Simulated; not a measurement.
# CH$_{8}$BClSi$_{2}$: nudged elastic band

- system: CH$_{8}$BClSi$_{2}$, SMILES B[SiH2][SiH](C)Cl
- method: RKS BHLYP-D4/def2-SVP

It belongs to a series of runs on one base structure; here: band between the two ends.

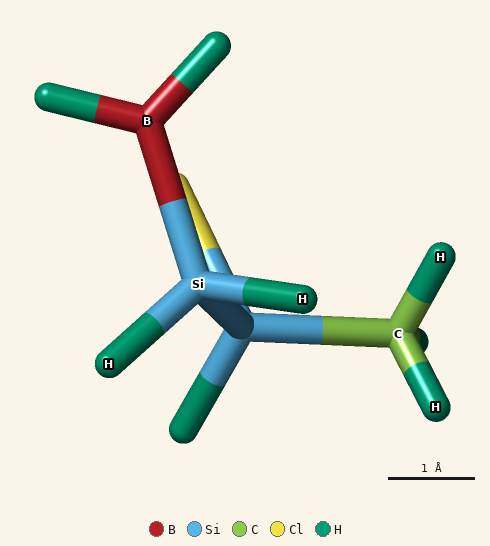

Fig. 1: The structure as given in the input (stick view, seen at a tilt). Bond lengths as drawn: B–H 1.20 Å, B–Si 2.01 Å, Cl–Si 2.11 Å, C–H 1.09 Å, C–Si 1.87 Å, H–Si 1.48 to 1.49 Å and Si–Si 2.35 Å.

### The input
```yaml
crystal:
  periodic: [false, false, false]
  atoms:
    - { symbol: B, position_ang: [-0.404542, 2.079746, 1.24507] }
    - { symbol: Si, position_ang: [-1.360267, 0.775188, 0.051057] }
    - { symbol: Si, position_ang: [0.484514, -0.319219, -0.917138] }
    - { symbol: C, position_ang: [0.778404, -2.039574, -0.254147] }
    - { symbol: Cl, position_ang: [2.12064, 0.87646, -0.342707] }
    - { symbol: H, position_ang: [-0.18313, 3.201015, 0.890188] }
    - { symbol: H, position_ang: [-0.015548, 1.73639, 2.324538] }
    - { symbol: H, position_ang: [-2.1789, -0.231477, 0.776549] }
    - { symbol: H, position_ang: [-2.199633, 1.39217, -1.006779] }
    - { symbol: H, position_ang: [0.474312, -0.324973, -2.397164] }
    - { symbol: H, position_ang: [1.720744, -2.445899, -0.631459] }
    - { symbol: H, position_ang: [-0.034821, -2.704726, -0.561848] }
    - { symbol: H, position_ang: [0.818826, -2.029899, 0.83844] }
basis:
  gaussian: { orbitals: def2-SVP }
hamiltonian:
  xc: { name: BHLYP }
  dispersion: d4
neb:
  order_check: false
  images: 5
  f_tol: 0.05
  max_iterations: 60
  final_atoms:
    - { symbol: B, position_ang: [-0.40137831, 2.03533121, 1.27282071] }
    - { symbol: Si, position_ang: [-1.36320485, 0.78673271, 0.0280871] }
    - { symbol: Si, position_ang: [0.47420227, -0.31848035, -0.94141258] }
    - { symbol: C, position_ang: [0.78551499, -2.01630725, -0.23216147] }
    - { symbol: Cl, position_ang: [2.11160296, 0.9000841, -0.42434858] }
    - { symbol: H, position_ang: [-0.00607785, 1.64074487, 2.33216293] }
    - { symbol: H, position_ang: [-0.17913155, 3.17122556, 0.97084125] }
    - { symbol: H, position_ang: [-2.21455718, -0.21976697, 0.71421837] }
    - { symbol: H, position_ang: [-2.17226255, 1.45050845, -1.02389482] }
    - { symbol: H, position_ang: [0.44436532, -0.36970455, -2.41948737] }
    - { symbol: H, position_ang: [1.7260104, -2.42417752, -0.61227321] }
    - { symbol: H, position_ang: [-0.02639258, -2.69622859, -0.5085146] }
    - { symbol: H, position_ang: [0.84190792, -1.97475967, 0.85856228] }
  initial_path:
    images:
      - { positions_ang: [[-0.404542, 2.079746, 1.24507], [-1.360267, 0.775188, 0.051057], [0.484514, -0.319219, -0.917138], [0.778404, -2.039574, -0.254147], [2.12064, 0.87646, -0.342707], [-0.18313, 3.201015, 0.890188], [-0.015548, 1.73639, 2.324538], [-2.1789, -0.231477, 0.776549], [-2.199633, 1.39217, -1.006779], [0.474312, -0.324973, -2.397164], [1.720744, -2.445899, -0.631459], [-0.034821, -2.704726, -0.561848], [0.818826, -2.029899, 0.83844]] }
      - { positions_ang: [[-0.43852957, 1.90528847, 1.32801091], [-1.28785975, 0.82842055, -0.04761057], [0.46822541, -0.32412839, -0.99160289], [0.81669909, -1.94515106, -0.16281933], [2.14963787, 0.85090014, -0.690228], [-0.5253284, 2.55502329, 1.41744074], [0.12953528, 1.89890888, 2.08894482], [-2.22607814, -0.10354579, 0.49195556], [-1.93657917, 1.62369254, -1.03685677], [0.32600873, -0.49929998, -2.40072217], [1.68190408, -2.43173389, -0.55298425], [-0.05161658, -2.58963936, -0.31703012], [0.91458015, -1.80353339, 0.88810206]] }
      - { positions_ang: [[-0.47251715, 1.73083094, 1.41095182], [-1.2154525, 0.8816531, -0.14627814], [0.45193682, -0.32903778, -1.06606779], [0.85499419, -1.85072813, -0.07149165], [2.17863574, 0.82534029, -1.03774899], [-0.8675268, 1.90903158, 1.94469348], [0.27461856, 2.06142776, 1.85335164], [-2.27325629, 0.02438541, 0.20736213], [-1.67352535, 1.85521508, -1.06693453], [0.17770547, -0.67362697, -2.40428034], [1.64306417, -2.41756877, -0.47450949], [-0.06841216, -2.47455273, -0.07221225], [1.01033429, -1.57716778, 0.93776412]] }
      - { positions_ang: [[-0.50650472, 1.55637341, 1.49389273], [-1.14304524, 0.93488564, -0.2449457], [0.43564823, -0.33394717, -1.14053268], [0.89328928, -1.75630519, 0.01983602], [2.2076336, 0.79978043, -1.38526999], [-1.2097252, 1.26303986, 2.47194621], [0.41970184, 2.22394664, 1.61775846], [-2.32043443, 0.15231662, -0.07723131], [-1.41047152, 2.08673763, -1.0970123], [0.0294022, -0.84795395, -2.40783851], [1.60422425, -2.40340366, -0.39603474], [-0.08520774, -2.35946609, 0.17260563], [1.10608844, -1.35080217, 0.98742618]] }
      - { positions_ang: [[-0.47146259, 1.71602601, 1.42020206], [-1.21643178, 0.88550133, -0.15393477], [0.44849958, -0.32879156, -1.07415931], [0.85736452, -1.84297254, -0.06416314], [2.17562339, 0.83321499, -1.06496285], [-0.80850942, 1.38894153, 2.42535179], [0.22009071, 2.53970628, 1.40211939], [-2.28514201, 0.02828876, 0.18658525], [-1.66440186, 1.87466123, -1.07263981], [0.16772324, -0.68853748, -2.41172147], [1.64481964, -2.41032828, -0.46811423], [-0.06560269, -2.47172026, -0.05443445], [1.01802827, -1.558788, 0.94447155]] }
      - { positions_ang: [[-0.43642045, 1.87567861, 1.34651138], [-1.28981832, 0.83611702, -0.06292384], [0.46135093, -0.32363596, -1.00778595], [0.82143976, -1.92963989, -0.14816231], [2.14361318, 0.86664954, -0.74465572], [-0.40729364, 1.5148432, 2.37875736], [0.02047958, 2.85546592, 1.18648032], [-2.2498496, -0.0957391, 0.45040181], [-1.91833221, 1.66258484, -1.04826732], [0.30604428, -0.52912102, -2.41560442], [1.68541502, -2.4172529, -0.54019372], [-0.04599763, -2.58397443, -0.28147452], [0.92996809, -1.76677384, 0.90151692]] }
      - { positions_ang: [[-0.40137831, 2.03533121, 1.27282071], [-1.36320485, 0.78673271, 0.0280871], [0.47420227, -0.31848035, -0.94141258], [0.78551499, -2.01630725, -0.23216147], [2.11160296, 0.9000841, -0.42434858], [-0.00607785, 1.64074487, 2.33216293], [-0.17913155, 3.17122556, 0.97084125], [-2.21455718, -0.21976697, 0.71421837], [-2.17226255, 1.45050845, -1.02389482], [0.44436532, -0.36970455, -2.41948737], [1.7260104, -2.42417752, -0.61227321], [-0.02639258, -2.69622859, -0.5085146], [0.84190792, -1.97475967, 0.85856228]] }
```

Run on 2 threads of Arm Neoverse V1, 24 GiB of memory available, shared host.

Launched with:
```bash
dft run input.yaml --threads 2 --pin off --max-ram 3072MiB --backend cpu --events-out ev --progress --plain --runs-dir out
```

### Output
```
Engine: dft, aarch64-unknown-linux-gnu
Functional definition: BHLYP
  parameter a = 0.5
  exchange = (1 - a)*b88_x + a*exact_x
  correlation = lyp_c
1285 factors; integrals over basis functions are off by at most 3.8e-4 eV
mean field evaluation 1: about -30107.8690 eV, gradient 3.4e1 eV
mean field evaluation 2: about -30108.9508 eV, gradient 2.7e1 eV
mean field evaluation 4: about -30110.8841 eV, gradient 7.3e-1 eV
mean field evaluation 8: about -30110.9076 eV, gradient 4.8e-2 eV
mean field evaluation 16: about -30110.9076 eV, gradient 1.9e-5 eV
mean field -30110.90758042 eV, -1106.5554436741 hartree, gradient 1.9e-5 eV, S^2 0.000000; 0 other end points of the search recorded, 0 dependent functions left out
the calculation of the forces begins
reference -30110.90779037 eV, -1106.5554513899 hartree; 32, 32 occupied and 90, 90 virtual orbitals, 1285 factors
1285 factors; integrals over basis functions are off by at most 3.9e-4 eV
mean field evaluation 32: about -30110.9071 eV, gradient 7.5e-5 eV
mean field -30110.90711478 eV, -1106.5554265622 hartree, gradient 1.9e-5 eV, S^2 0.000000; 0 other end points of the search recorded, 0 dependent functions left out
[... from here on the field's lines of each further geometry are left out, up to the last ...]
NEB iter   1: max|band force component| = 6.318e1 eV/Å  barrier→ = 12.4878 eV  barrier← = 12.4876 eV  Δτ_max = 0.2000 Å  (189 SCF iters)
NEB iter   2: max|band force component| = 1.687e1 eV/Å  barrier→ = 3.8107 eV  barrier← = 3.8106 eV  Δτ_max = 0.2000 Å  (149 SCF iters)
NEB iter   3: max|band force component| = 9.316e0 eV/Å  barrier→ = 1.6887 eV  barrier← = 1.6885 eV  Δτ_max = 0.2000 Å  (152 SCF iters)
NEB iter   4: max|band force component| = 3.607e0 eV/Å  barrier→ = 0.7735 eV  barrier← = 0.7733 eV  Δτ_max = 0.1988 Å  (148 SCF iters)
NEB iter   5: max|band force component| = 2.060e0 eV/Å  barrier→ = 0.4352 eV  barrier← = 0.4351 eV  Δτ_max = 0.1985 Å  (147 SCF iters)
NEB iter   6: max|band force component| = 1.090e0 eV/Å  barrier→ = 0.2395 eV  barrier← = 0.2394 eV  Δτ_max = 0.1966 Å  (145 SCF iters)
NEB iter   7: max|band force component| = 5.716e-1 eV/Å  barrier→ = 0.1325 eV  barrier← = 0.1323 eV  Δτ_max = 0.2000 Å  (153 SCF iters)
NEB iter   8: max|band force component| = 4.303e-1 eV/Å  barrier→ = 0.1080 eV  barrier← = 0.1079 eV  CI = image 3  Δτ_max = 0.1990 Å  (150 SCF iters)
NEB iter   9: max|band force component| = 1.064e0 eV/Å  barrier→ = 0.1924 eV  barrier← = 0.1922 eV  CI = image 4  Δτ_max = 0.0999 Å  (149 SCF iters)
NEB iter  10: max|band force component| = 3.964e-1 eV/Å  barrier→ = 0.1134 eV  barrier← = 0.1132 eV  CI = image 3  Δτ_max = 0.2000 Å  (146 SCF iters)
NEB iter  11: max|band force component| = 4.149e-1 eV/Å  barrier→ = 0.1066 eV  barrier← = 0.1065 eV  CI = image 3  Δτ_max = 0.0997 Å  (148 SCF iters)
NEB iter  12: max|band force component| = 1.898e-1 eV/Å  barrier→ = 0.1037 eV  barrier← = 0.1035 eV  CI = image 3  Δτ_max = 0.0596 Å  (140 SCF iters)
NEB iter  13: max|band force component| = 8.291e-2 eV/Å  barrier→ = 0.1010 eV  barrier← = 0.1008 eV  CI = image 3  Δτ_max = 0.1976 Å  (140 SCF iters)
NEB iter  14: max|band force component| = 9.951e-2 eV/Å  barrier→ = 0.0990 eV  barrier← = 0.0988 eV  CI = image 3  Δτ_max = 0.0611 Å  (141 SCF iters)
NEB iter  15: max|band force component| = 6.079e-2 eV/Å  barrier→ = 0.0968 eV  barrier← = 0.0966 eV  CI = image 3  Δτ_max = 0.1011 Å  (139 SCF iters)
NEB iter  16: max|band force component| = 4.385e-1 eV/Å  barrier→ = 0.0949 eV  barrier← = 0.0947 eV  CI = image 3  Δτ_max = 0.0501 Å  (147 SCF iters)
NEB iter  17: max|band force component| = 3.099e-1 eV/Å  barrier→ = 0.0944 eV  barrier← = 0.0942 eV  CI = image 3  Δτ_max = 0.0497 Å  (151 SCF iters)
NEB iter  18: max|band force component| = 7.643e-2 eV/Å  barrier→ = 0.0933 eV  barrier← = 0.0931 eV  CI = image 3  Δτ_max = 0.0293 Å  (147 SCF iters)
NEB iter  19: max|band force component| = 4.626e-2 eV/Å  barrier→ = 0.0926 eV  barrier← = 0.0925 eV  CI = image 3  Δτ_max = 0.0214 Å  (130 SCF iters)
the calculation of the forces begins
reference -30110.90040820 eV, -1106.5551800999 hartree; 32, 32 occupied and 90, 90 virtual orbitals, 1285 factors
1285 factors; integrals over basis functions are off by at most 3.9e-4 eV
mean field evaluation 832: about -30110.8309 eV, gradient 1.7e-4 eV
mean field -30110.83094200 eV, -1106.5526272644 hartree, gradient 2.0e-5 eV, S^2 0.000000; 1 other end points of the search recorded, 0 dependent functions left out
the calculation of the forces begins
reference -30110.83114852 eV, -1106.5526348538 hartree; 32, 32 occupied and 90, 90 virtual orbitals, 1285 factors
NEB iter  20: max|band force component| = 4.626e-2 eV/Å  barrier→ = 0.0923 eV  barrier← = 0.0921 eV  CI = image 3  Δτ_max = 0.0000 Å  (166 SCF iters)
```

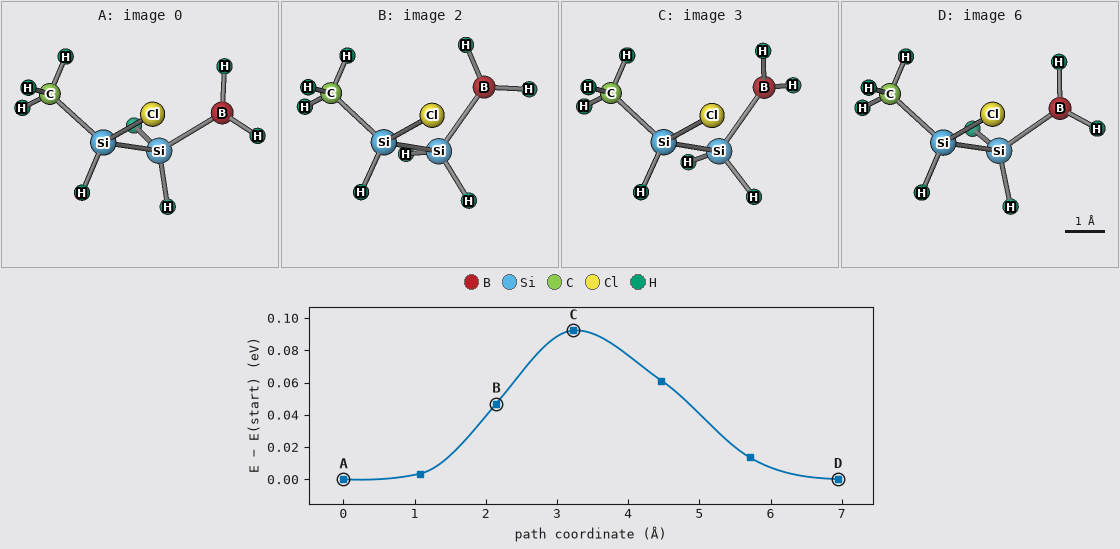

Fig. 2: Images of the last band (counted from 0; ball-and-stick, seen at a tilt) above the energy along the path; the line is a cubic interpolation that uses the forces. The highest image is number 3, 0.092 eV above the start and 0.092 eV above the end (the climbing image); start and end have the same energy. The path is 6.95 Å long. The band converged in 20 iterations.

```
Total energy: -30111.27937099 eV, -1106.5691067255 hartree
Atom 0 at    -0.570209     1.808524     1.557753 Å, force    -0.002050    -0.006318     0.003517 eV/Å
Atom 1 at    -1.217812     0.896338    -0.126580 Å, force    -0.000165     0.007905    -0.004127 eV/Å
Atom 2 at     0.462831    -0.398273    -1.112728 Å, force    -0.002436    -0.007708     0.001514 eV/Å
Atom 3 at     0.901503    -1.918137    -0.117109 Å, force    -0.001967     0.006404    -0.000300 eV/Å
Atom 4 at     2.133247     0.859074    -1.163160 Å, force     0.004485     0.004362    -0.002208 eV/Å
Atom 5 at    -1.332707     2.468484     2.205618 Å, force     0.001023     0.001888     0.000299 eV/Å
Atom 6 at     0.558762     1.721138     1.945939 Å, force    -0.000276    -0.005386    -0.002100 eV/Å
Atom 7 at    -2.412454     0.058367     0.172815 Å, force    -0.000062     0.001180    -0.000190 eV/Å
Atom 8 at    -1.641177     1.945306    -1.093945 Å, force     0.001332    -0.002839    -0.000061 eV/Å
Atom 9 at     0.169113    -0.777028    -2.513543 Å, force    -0.001304    -0.001439     0.002713 eV/Å
Atom 10 at     1.757362    -2.436067    -0.558442 Å, force     0.001433     0.002431     0.000046 eV/Å
Atom 11 at     0.054678    -2.611337    -0.093684 Å, force    -0.000612    -0.002055     0.001289 eV/Å
Atom 12 at     1.157461    -1.651188     0.911665 Å, force     0.000598     0.001572    -0.000391 eV/Å
Dipole moment:    -0.219605    -0.263962     0.172943 e Å
this run last wrote the band of iteration 20 to [file]; this run last wrote the band within `neb.f_tol` of iteration 19 to [file]
```

### The last band as extended XYZ (Å, eV, eV/Å)
```
13
Properties=species:S:1:pos:R:3:forces:R:3 image=0 energy=-30111.37144
B    -0.4045    2.0797    1.2451    0.0032  -0.0001   0.0002
Si   -1.3603    0.7752    0.0511   -0.0068  -0.0015   0.0021
Si    0.4845   -0.3192   -0.9171    0.0075  -0.0089  -0.0071
C     0.7784   -2.0396   -0.2541   -0.0130   0.0082   0.0087
Cl    2.1206    0.8765   -0.3427    0.0013  -0.0006  -0.0001
H    -0.1831    3.2010    0.8902   -0.0032  -0.0120   0.0039
H    -0.0155    1.7364    2.3245   -0.0039   0.0045  -0.0103
H    -2.1789   -0.2315    0.7765    0.0016   0.0095  -0.0027
H    -2.1996    1.3922   -1.0068    0.0063  -0.0054   0.0087
H     0.4743   -0.3250   -2.3972    0.0002  -0.0009   0.0096
H     1.7207   -2.4459   -0.6315    0.0014   0.0024  -0.0016
H    -0.0348   -2.7047   -0.5618    0.0063   0.0053   0.0021
H     0.8188   -2.0299    0.8384   -0.0009  -0.0004  -0.0136
13
Properties=species:S:1:pos:R:3:forces:R:3 image=1 energy=-30111.36794
B    -0.4243    1.8865    1.3603   -0.0172  -0.0458  -0.0106
Si   -1.3597    0.8312   -0.0728    0.0102   0.0035   0.0021
Si    0.4475   -0.3312   -1.0240   -0.0055  -0.0052   0.0124
C     0.8315   -1.9242   -0.1284    0.0012   0.0047   0.0000
Cl    2.0786    0.9649   -0.7535    0.0029  -0.0002  -0.0008
H    -0.2128    3.0581    1.2543    0.0137   0.0167  -0.0007
H    -0.0218    1.3224    2.3386   -0.0036   0.0146  -0.0103
H    -2.3265   -0.1637    0.4629   -0.0003   0.0079   0.0040
H    -2.0402    1.6458   -1.1098   -0.0052  -0.0047   0.0107
H     0.3252   -0.5669   -2.4798    0.0095   0.0042   0.0017
H     1.7523   -2.3728   -0.5114   -0.0015   0.0052  -0.0002
H     0.0148   -2.6397   -0.2648   -0.0017  -0.0012  -0.0019
H     0.9559   -1.7453    0.9429   -0.0025   0.0003  -0.0064
13
Properties=species:S:1:pos:R:3:forces:R:3 image=2 energy=-30111.32451
B    -0.5237    1.8189    1.4964    0.0023  -0.0175  -0.0265
Si   -1.2661    0.8840   -0.1305    0.0162   0.0113   0.0075
Si    0.4566   -0.3684   -1.1066   -0.0080  -0.0226   0.0133
C     0.8946   -1.8836   -0.1039   -0.0327   0.0052  -0.0150
Cl    2.1130    0.9124   -1.1248    0.0081   0.0188   0.0072
H    -0.8311    2.9397    1.7835    0.0313   0.0202  -0.0135
H     0.2355    1.2462    2.2250   -0.0273  -0.0259   0.0172
H    -2.3353   -0.0533    0.3176    0.0012  -0.0107   0.0091
H    -1.8583    1.8089   -1.1283   -0.0132  -0.0047  -0.0043
H     0.1958   -0.7451   -2.5141   -0.0036   0.0041   0.0014
H     1.7582   -2.3974   -0.5344    0.0122   0.0055   0.0001
H     0.0496   -2.5799   -0.0943    0.0120   0.0039   0.0009
H     1.1319   -1.6174    0.9291    0.0016   0.0124   0.0025
13
Properties=species:S:1:pos:R:3:forces:R:3 image=3 energy=-30111.27916
B    -0.5702    1.8085    1.5578   -0.0021  -0.0063   0.0035
Si   -1.2178    0.8963   -0.1266   -0.0002   0.0079  -0.0041
Si    0.4628   -0.3983   -1.1127   -0.0024  -0.0077   0.0015
C     0.9015   -1.9181   -0.1171   -0.0020   0.0064  -0.0003
Cl    2.1332    0.8591   -1.1632    0.0045   0.0044  -0.0022
H    -1.3327    2.4685    2.2056    0.0010   0.0019   0.0003
H     0.5588    1.7211    1.9459   -0.0003  -0.0054  -0.0021
H    -2.4125    0.0584    0.1728   -0.0001   0.0012  -0.0002
H    -1.6412    1.9453   -1.0939    0.0013  -0.0028  -0.0001
H     0.1691   -0.7770   -2.5135   -0.0013  -0.0014   0.0027
H     1.7574   -2.4361   -0.5584    0.0014   0.0024   0.0000
H     0.0547   -2.6113   -0.0937   -0.0006  -0.0021   0.0013
H     1.1575   -1.6512    0.9117    0.0006   0.0016  -0.0004
13
Properties=species:S:1:pos:R:3:forces:R:3 image=4 energy=-30111.31019
B    -0.5547    1.8081    1.5417   -0.0143  -0.0075   0.0186
Si   -1.2538    0.8978   -0.1114    0.0063   0.0045   0.0012
Si    0.4556   -0.3870   -1.0822   -0.0009  -0.0006   0.0041
C     0.8904   -1.9160   -0.1000   -0.0117   0.0052   0.0078
Cl    2.1332    0.8543   -1.1466    0.0010   0.0002  -0.0011
H    -1.0986    1.7207    2.6055    0.0154  -0.0230   0.0045
H     0.4443    2.4640    1.4756   -0.0067   0.0149  -0.0238
H    -2.4457    0.0395    0.1187   -0.0022   0.0057  -0.0072
H    -1.6209    1.9398   -1.1081    0.0074   0.0050  -0.0059
H     0.1378   -0.7563   -2.4801   -0.0008  -0.0039   0.0027
H     1.7322   -2.4422   -0.5582    0.0013   0.0010  -0.0014
H     0.0349   -2.5981   -0.0662    0.0026  -0.0013   0.0011
H     1.1660   -1.6592    0.9262    0.0025  -0.0002  -0.0006
13
Properties=species:S:1:pos:R:3:forces:R:3 image=5 energy=-30111.35779
B    -0.4509    1.8459    1.4237   -0.0195   0.0181   0.0227
Si   -1.3180    0.8855   -0.1076   -0.0104   0.0018  -0.0258
Si    0.4509   -0.3523   -1.0414   -0.0059  -0.0011   0.0152
C     0.8275   -1.9196   -0.0990    0.0049   0.0022   0.0018
Cl    2.1278    0.8960   -0.9012   -0.0096  -0.0055   0.0046
H    -0.3093    1.3025    2.4817    0.0376  -0.0213   0.0011
H    -0.0191    2.9538    1.2986    0.0013   0.0152  -0.0045
H    -2.3884   -0.0592    0.3067    0.0061  -0.0104   0.0025
H    -1.8646    1.7883   -1.1507   -0.0029   0.0006  -0.0092
H     0.2498   -0.6472   -2.4771    0.0108   0.0013  -0.0115
H     1.7103   -2.4129   -0.5152   -0.0032  -0.0006   0.0025
H    -0.0169   -2.6132   -0.1582   -0.0034   0.0027  -0.0025
H     1.0216   -1.7023    0.9545   -0.0058  -0.0028   0.0031
13
Properties=species:S:1:pos:R:3:forces:R:3 image=6 energy=-30111.37127
B    -0.4014    2.0353    1.2728    0.0075   0.0070   0.0114
Si   -1.3632    0.7867    0.0281   -0.0042  -0.0068  -0.0113
Si    0.4742   -0.3185   -0.9414   -0.0077   0.0014   0.0053
C     0.7855   -2.0163   -0.2322    0.0024   0.0075   0.0007
Cl    2.1116    0.9001   -0.4243   -0.0012  -0.0011   0.0016
H    -0.0061    1.6407    2.3322   -0.0003   0.0016  -0.0026
H    -0.1791    3.1712    0.9708    0.0006  -0.0004  -0.0004
H    -2.2146   -0.2198    0.7142    0.0006  -0.0015   0.0004
H    -2.1723    1.4505   -1.0239   -0.0016   0.0000  -0.0007
H     0.4444   -0.3697   -2.4195   -0.0027   0.0029  -0.0053
H     1.7260   -2.4242   -0.6123    0.0016  -0.0125   0.0052
H    -0.0264   -2.6962   -0.5085    0.0025   0.0028  -0.0046
H     0.8419   -1.9748    0.8586    0.0026  -0.0010   0.0002
```

### Results in brief

```tsv
quantity	value
outcome	converged
highest image above the start	0.092 eV
highest image above the end	0.092 eV
wall time	7.2 min (CPU time 14 min)
peak memory	0.3 GiB
```

### Remarks

Whether the highest image is a saddle point, and of what order, was not checked.
